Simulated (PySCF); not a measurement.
# C₅H₁₃NOSi₂: what the fields show

Input

```
{"job": {"kind": "nmr", "xc": "PBE0", "basis": "pcSseg-1"}, "charge": 0, "multiplicity": 1}
C     -1.252219     0.514616    -2.080859
C     -1.078140     0.161150    -0.811552
Si    -2.440567    -0.159852     0.470222
N     -3.893326    -0.250516    -0.458915
C      0.226600     0.143882    -0.151469
O      0.256173     0.268675     1.061638
C      1.495708    -0.029484    -0.933644
C      2.603250    -0.561681    -0.036309
Si     2.655024     0.308484     1.667429
H     -0.437831     0.798825    -2.731439
H     -2.240052     0.562557    -2.507893
H     -2.079756    -1.374325     1.212476
H     -2.620746     0.997632     1.338860
H     -3.941784    -0.887113    -1.238705
H     -4.767164    -0.267906     0.039839
H      1.766384     0.966894    -1.300902
H      1.320274    -0.667222    -1.804055
H      2.450664    -1.631415     0.112740
H      3.558280    -0.451263    -0.548157
H      4.097690     0.297241     2.005471
H      2.003891    -0.443841     2.730940
H      2.307233     1.724046     1.556795
```

Launched as:

```sh
OMP_NUM_THREADS=1 python probes_run.py task.json out
```

Geometry: GFN2-xTB.

Method: PBE0/pcSseg-1, SCF density, gas phase, non-relativistic (PySCF).

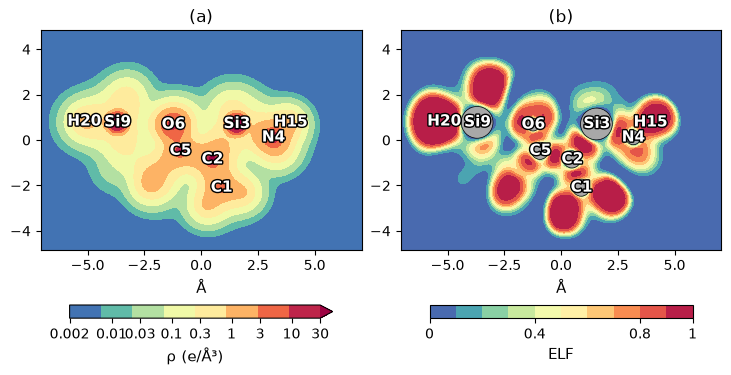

Figure 1. (a) electron density; (b) electron localisation function on the plane of atoms C2, Si3 and N4. Grey discs cover the atomic cores in the ELF map.

What does the map show?

- The section cuts through C, Si, N, O and H sites.
- C–O (1.22 Å): ρ is about 3.2 e/Å³ halfway; the ELF peaks at about 0.90 between the atoms (a short, multiple covalent bond).
- C–C (1.33 Å): ρ is about 2.3 e/Å³ halfway; the ELF peaks at about 0.95 between the atoms (a multiple bond).
- Si–N (1.73 Å): ρ at the midpoint is about 1.1 e/Å³; the ELF peaks at about 0.90 between the atoms; a polar covalent bond.
- C–Si (1.90 Å): the density is about 0.92 e/Å³ at the midpoint; the ELF peaks at about 1 between the atoms, as expected for localised, covalent bonding.
- N–H (1.01 Å): ρ is about 2.8 e/Å³ halfway; the ELF climbs to about 1 towards the hydrogen, as it does in any bond to H (a covalent bond by its length).
- The ELF also peaks beside O6, away from the bonds: lone-pair regions.

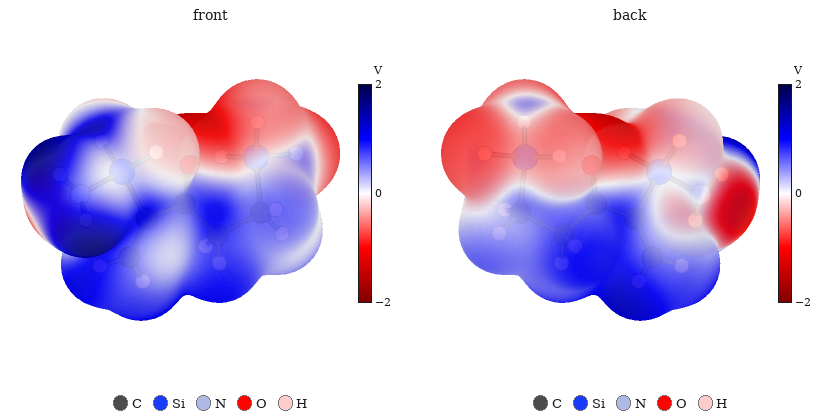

Figure 2. The molecular electrostatic potential painted on the density surface at 0.002 e/bohr³, seen from the front and from behind; the colour scale runs from red (negative) to blue (positive).

Which sites attract a positive test charge, and which a negative one?

A positive charge is drawn to the negative regions and a negative charge to the positive ones. The most negative region (about −1.4 V) lies over O6, the most positive (about +1.7 V) over H14 and H15. O6 is a likely acceptor of a hydrogen bond.

How polar is the molecule by this calculation?

Its dipole moment is 4.71 D.

Time and hardware: the PBE0/pcSseg-1 NMR shielding run behind this (22 atoms in its input) took 73 s of wall time on one thread of Arm Neoverse V1, with a peak memory of 1.1 GiB. The host was shared, so the time is rough.
